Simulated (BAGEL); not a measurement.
# GeH3S (SMILES [S][GeH3]): UHF/cc-pVTZ (density fitting with qzvpp-jkfit)

What is the vertical doublet–quartet gap of GeH3S at UHF/cc-pVTZ (density fitting with qzvpp-jkfit)? 

Program for the calculation: BAGEL 1.2.2.

### 1 The system as given

GeH3S: 5 atoms, total charge 0, spin state doublet. SMILES: `[S][GeH3]`. Geometry: relaxed at PBE0-D4/def2-TZVP.

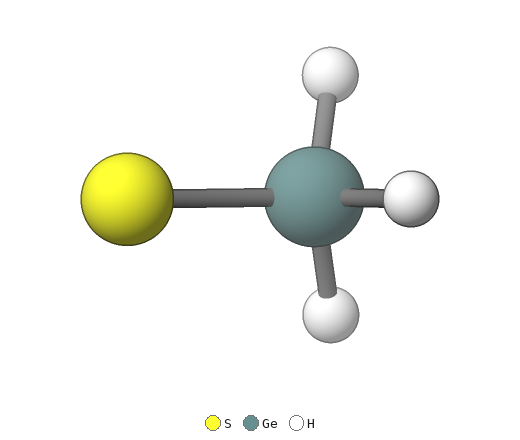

The structure, seen from a chosen angle (sulfur yellow, germanium teal, hydrogen white).

### 2 A single-point energy at UHF/cc-pVTZ (density fitting with qzvpp-jkfit)

The input, job.json:

```json
{ "bagel": [

{
  "title": "molecule",
  "basis": "cc-pvtz.json",
  "df_basis": "qzvpp-jkfit",
  "angstrom": true,
  "geometry": [
    { "atom": "S", "xyz": [    1.402000,   -0.324400,    1.480500 ] },
    { "atom": "Ge", "xyz": [   -0.107800,    0.003300,   -0.099700 ] },
    { "atom": "H", "xyz": [   -1.018500,    1.187500,    0.257300 ] },
    { "atom": "H", "xyz": [    0.717800,    0.325900,   -1.356400 ] },
    { "atom": "H", "xyz": [   -0.943600,   -1.265900,   -0.323200 ] }
  ]
},
{ "title": "uhf", "nopen": 1 },
{ "title": "print", "file": "orbitals.molden", "orbitals": true }

]}
```

The basis set cc-pVTZ is read from a file made from the Basis Set Exchange's data (not shown).

On the command line:

```console
$ BAGEL_NUM_THREADS=1 BAGEL job.json > job.out
```

Log:

```text
* using 1 threads per process

  ===============================================================
  ===============================================================

  *** Geometry ***

  { "atom" : "S", "xyz" : [      2.649396,     -0.613027,      2.797740 ] },
  { "atom" : "Ge", "xyz" : [     -0.203712,      0.006236,     -0.188406 ] },
  { "atom" : "H", "xyz" : [     -1.924686,      2.244050,      0.486227 ] },
  { "atom" : "H", "xyz" : [      1.356445,      0.615862,     -2.563225 ] },
  { "atom" : "H", "xyz" : [     -1.783146,     -2.392204,     -0.610759 ] },

  Number of auxiliary basis functions:      448

  Since a DF basis is specified, we compute 2- and 3-index integrals:
    o Being stored without compression. Storage requirement is 0.051 GB

  Number of basis functions:      119
  Number of electrons      :       51

    * METHOD: MOLECULE                             0.30

  *** Open-shell HF ***

  === Nuclear Repulsion ===
   164.5744073843

      * DIIS with orbital gradients will be used.

  === UHF iteration (cc-pvtz.json) ===
      0      -2474.58758492          0.01739457           0.19
      1      -2474.67205666          0.00799544           0.19
      2      -2474.69083750          0.00301525           0.20
      3      -2474.69403319          0.00123080           0.20
      4      -2474.69495407          0.00033577           0.19
      5      -2474.69503323          0.00010255           0.20
      6      -2474.69506476          0.00003970           0.20
      7      -2474.69507492          0.00002652           0.20
      8      -2474.69508045          0.00001486           0.20
      9      -2474.69508080          0.00000594           0.20
     10      -2474.69508118          0.00000307           0.19
     11      -2474.69508140          0.00000145           0.19
     12      -2474.69508145          0.00000060           0.19
     13      -2474.69508146          0.00000019           0.20
     14      -2474.69508146          0.00000008           0.19
     15      -2474.69508146          0.00000005           0.19
     16      -2474.69508146          0.00000003           0.19
     17      -2474.69508146          0.00000003           0.19
     18      -2474.69508146          0.00000002           0.19
     19      -2474.69508146          0.00000001           0.19
     20      -2474.69508146          0.00000001           0.19
    * SCF iteration converged.

    * S^2 (UHF) is 0.7625

    * Permanent dipole moment:
           (    0.401971,    -0.077521,     0.379537) a.u.

    * METHOD: UHF                                  4.36

    * METHOD: PRINT                                0.04

  ===============================================================
```

Wall time 5.1 s (1 thread of Arm Neoverse V1, shared host); peak memory 0.16 GiB.

### 3 The quartet at the same level

The input, job.json:

```json
{ "bagel" : [

{
  "title" : "molecule",
  "basis" : "cc-pvtz.json",
  "df_basis" : "qzvpp-jkfit",
  "angstrom" : true,
  "geometry" : [
    { "atom" : "S", "xyz" : [    1.402000,   -0.324400,    1.480500 ] },
    { "atom" : "Ge", "xyz" : [   -0.107800,    0.003300,   -0.099700 ] },
    { "atom" : "H", "xyz" : [   -1.018500,    1.187500,    0.257300 ] },
    { "atom" : "H", "xyz" : [    0.717800,    0.325900,   -1.356400 ] },
    { "atom" : "H", "xyz" : [   -0.943600,   -1.265900,   -0.323200 ] }
  ]
},
{ "title" : "uhf", "charge" : 0, "nopen" : 3 },
{ "title" : "print", "file" : "orbitals.molden", "orbitals" : true }

]}
```

The basis set cc-pVTZ is read from a file made from the Basis Set Exchange's data (not shown).

On the command line:

```console
$ BAGEL_NUM_THREADS=1 BAGEL job.json > job.out
```

Log:

```text
* using 1 threads per process

  ===============================================================
  ===============================================================

  *** Geometry ***

  { "atom" : "S", "xyz" : [      2.649396,     -0.613027,      2.797740 ] },
  { "atom" : "Ge", "xyz" : [     -0.203712,      0.006236,     -0.188406 ] },
  { "atom" : "H", "xyz" : [     -1.924686,      2.244050,      0.486227 ] },
  { "atom" : "H", "xyz" : [      1.356445,      0.615862,     -2.563225 ] },
  { "atom" : "H", "xyz" : [     -1.783146,     -2.392204,     -0.610759 ] },

  Number of auxiliary basis functions:      448

  Since a DF basis is specified, we compute 2- and 3-index integrals:
    o Being stored without compression. Storage requirement is 0.051 GB

  Number of basis functions:      119
  Number of electrons      :       51

    * METHOD: MOLECULE                             0.30

  *** Open-shell HF ***

  === Nuclear Repulsion ===
   164.5744073843

      * DIIS with orbital gradients will be used.

  === UHF iteration (cc-pvtz.json) ===
      0      -2474.39393414          0.01356483           0.19
      1      -2474.46823120          0.00629413           0.19
      2      -2474.48960576          0.00303643           0.19
      3      -2474.49555451          0.00155362           0.19
      4      -2474.49895108          0.00042989           0.19
      5      -2474.49935750          0.00016552           0.19
      6      -2474.49951522          0.00009870           0.19
      7      -2474.49957090          0.00007145           0.19
      8      -2474.49961077          0.00004871           0.19
      9      -2474.49961902          0.00003174           0.19
     10      -2474.49962274          0.00001962           0.20
     11      -2474.49962462          0.00001253           0.20
     12      -2474.49962555          0.00000767           0.20
     13      -2474.49962588          0.00000449           0.20
     14      -2474.49962597          0.00000285           0.20
     15      -2474.49962600          0.00000129           0.20
     16      -2474.49962602          0.00000084           0.20
     17      -2474.49962602          0.00000049           0.20
     18      -2474.49962602          0.00000027           0.20
     19      -2474.49962602          0.00000016           0.20
     20      -2474.49962602          0.00000011           0.19
     21      -2474.49962602          0.00000007           0.19
     22      -2474.49962602          0.00000005           0.19
     23      -2474.49962602          0.00000002           0.20
     24      -2474.49962602          0.00000001           0.20
     25      -2474.49962602          0.00000000           0.20
    * SCF iteration converged.

    * S^2 (UHF) is 3.7653

    * Permanent dipole moment:
           (   -0.841111,     0.165941,    -0.810393) a.u.

    * METHOD: UHF                                  5.35

    * METHOD: PRINT                                0.04

  ===============================================================
```

Wall time 6 s (1 thread of Arm Neoverse V1, shared host); peak memory 0.16 GiB.

### 4 Outcome

At UHF/cc-pVTZ (density fitting with qzvpp-jkfit):

| quantity | value |
| --- | --- |
| doublet: total energy | -2474.69508 Eh |
| doublet: dipole moment | 1.42 D |
| doublet: ⟨S²⟩ | 0.762 |
| quartet: total energy | -2474.49963 Eh |
| quartet: dipole moment | 3.00 D |
| quartet: ⟨S²⟩ | 3.765 |
| vertical energy of the quartet above the doublet | 5.319 eV |

In words: At this shape the quartet lies 5.32 eV (123 kcal/mol) above the doublet.
